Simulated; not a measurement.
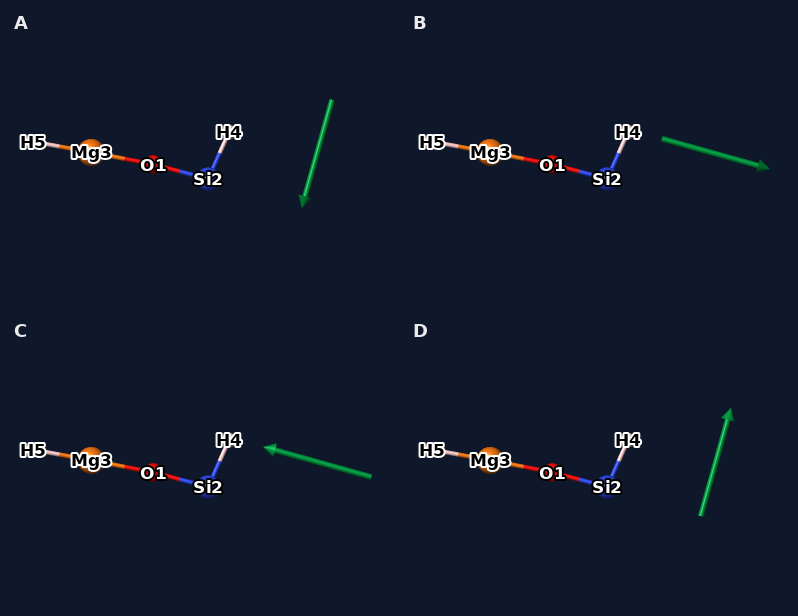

The same molecule four times, each with an arrow. Computed geometry: PBE0-D4/def2-TZVP optimisation. No frequency run is at hand to confirm it as a minimum. Properties computed with RKS PBE0-D4/def2-TZVP.

Which arrow points along the dipole moment, from the negative to the positive end?

Answer. C. The dipole moment is 2.10 D; it points from the side of H4 to the side of H5 (the outermost atoms at the two ends).

Time and hardware: the PBE0-D4/def2-TZVP relaxation behind this (5 atoms in its input) took 34 s (wall time) on 2 threads of Arm Neoverse V2. The host was shared with other jobs. The program was a development build.
